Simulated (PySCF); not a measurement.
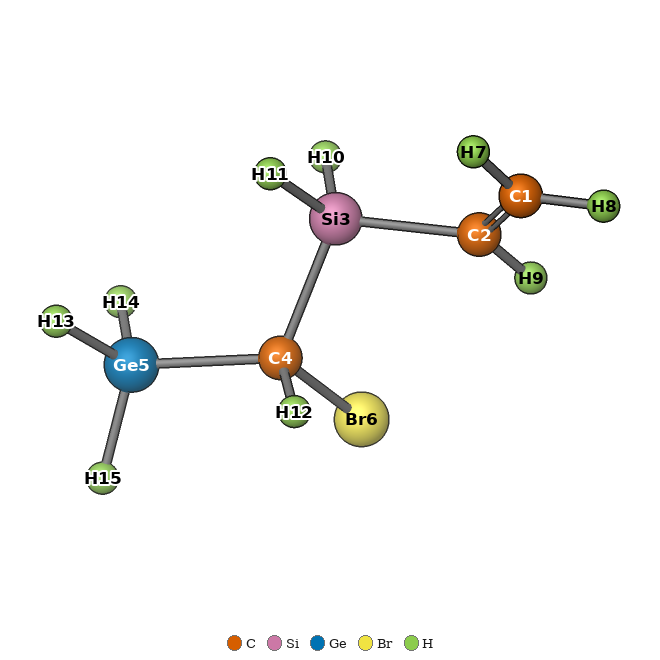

The geometry was computed by an optimisation with GFN2-xTB. No frequency run is at hand to confirm it as a minimum. Method: B3LYP/pcJ-1 (pcSseg-1 on Br) (pcSseg-1 on Ge) indirect spin-spin coupling, non-relativistic, gas phase (PySCF 2.14.0). Isotopes: 13C, 1H, 29Si.

Give the spin–spin coupling constants of these pairs, with the number of bonds between them: C2/Si3, Si3/H10, Si3/C4, Si3/H11, C1/Si3, Si3/H9, Si3/H12, Si3/H15, Si3/H14, Si3/H7.

```tsv
pair	bonds apart	J (Hz)
C2, Si3	1	−71.1
Si3, H10	1	−229.2
Si3, C4	1	−42.4
Si3, H11	1	−210.8
C1, Si3	2	−2.8
Si3, H9	2	−10.5
Si3, H12	2	3.2
Si3, H15	3	−9.8
Si3, H14	3	−1.3
Si3, H7	3	−12.7
```

The geometry is semi-empirical. Around Br, Ge, Si such bond lengths and angles can be off by a tenth of an ångström or more and by several degrees, and values that hang on the shape move with them.

Timing: the PySCF run behind this (15 atoms in its input) took 5 min of wall time on one thread of Intel Xeon at 2.5 GHz, with a peak memory of 1.3 GiB. The host was shared with other jobs.
